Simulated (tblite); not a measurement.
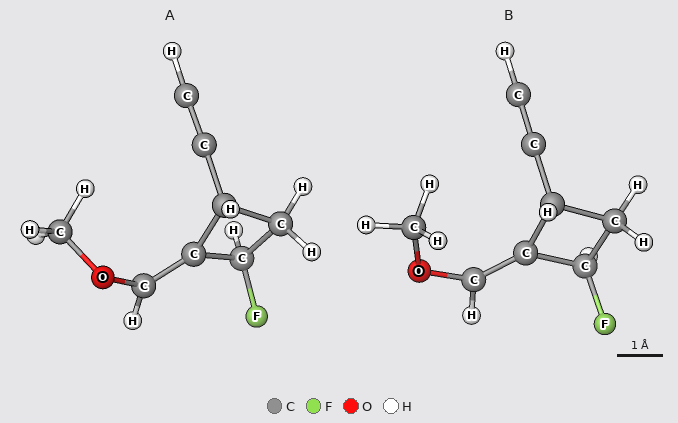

Two geometries of C$_{8}$H$_{9}$FO, drawn at one scale. One is the start of a relaxation, the other its converged end. Style: ball-and-stick. Shown at a tilt.

Theory: tblite, GFN2-xTB geometry optimisation, gas phase. 

Question: Which geometry has the lower energy?

Answer: Structure B is the relaxed one. Over 160 geometry steps the energy falls by 15.7 kcal/mol. An H atom moves most after the best rigid fit: 1.57 Å. Largest moves by element: H 1.57 Å, O 1.18 Å, C 0.63 Å, F 0.61 Å. Some distances before and after: C–C 1.474 → 1.523 Å, C–O 1.387 → 1.347 Å, C–H 1.129 → 1.093 Å, C–H 1.076 → 1.049 Å. Among the angles between lasting bonds that change: F–C–H 117.1° → 105.9°, O–C–H 114.2° → 105.9°, C–C–O 123.2° → 131.5°. Groups turn about C–O by about 120°, C–O by about 85°. Cost: 2.1 s on 1 thread of Intel(R) Xeon(R) Processor @ 2.50GHz, on a shared host.
